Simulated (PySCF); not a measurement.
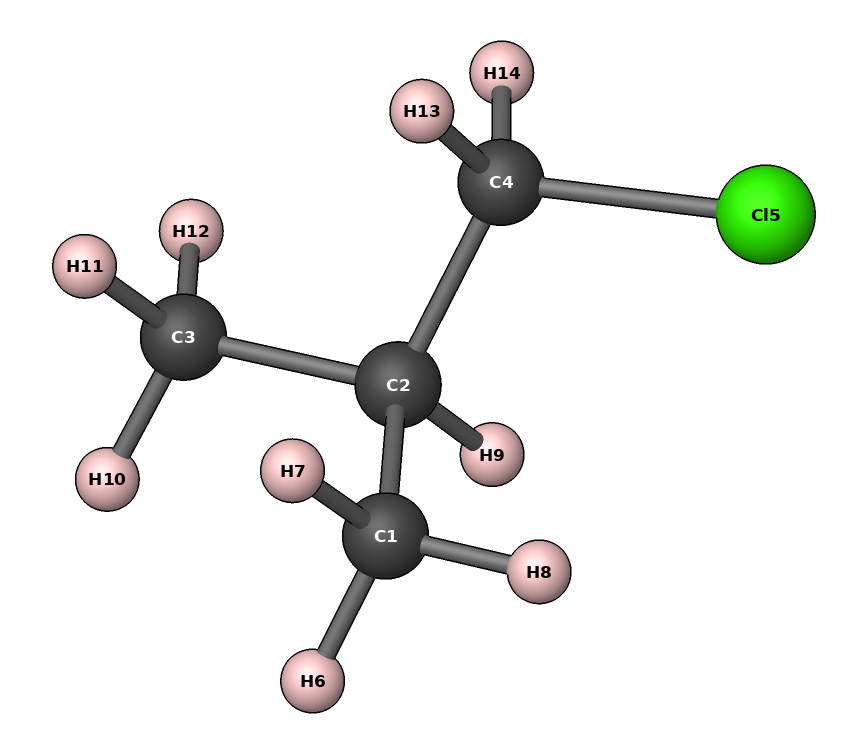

The questions are on isotropic NMR shieldings of the H atoms. The computed structure is the end point of a PBE0-D3(BJ)/def2-TZVP optimisation. No frequency run is at hand to confirm it as a minimum. Method: GIAO WP04/pcSseg-2 NMR shielding, non-relativistic, IEF-PCM chloroform (PySCF 2.14.0).

Give the isotropic NMR shieldings of the H atoms atom by atom.

```json
{"atom": "H6", "σ (ppm)": "30.88"}
{"atom": "H7", "σ (ppm)": "31.30"}
{"atom": "H8", "σ (ppm)": "30.22"}
{"atom": "H9", "σ (ppm)": "30.02"}
{"atom": "H10", "σ (ppm)": "30.70"}
{"atom": "H11", "σ (ppm)": "31.17"}
{"atom": "H12", "σ (ppm)": "30.86"}
{"atom": "H13", "σ (ppm)": "28.66"}
{"atom": "H14", "σ (ppm)": "28.22"}
```

Run time: the WP04/pcSseg-2 NMR shielding run behind this (14 atoms in its input) took 34 s of wall time on one thread of Arm Neoverse V2, with a peak memory of 1.3 GiB. The host was shared, so the time is rough.
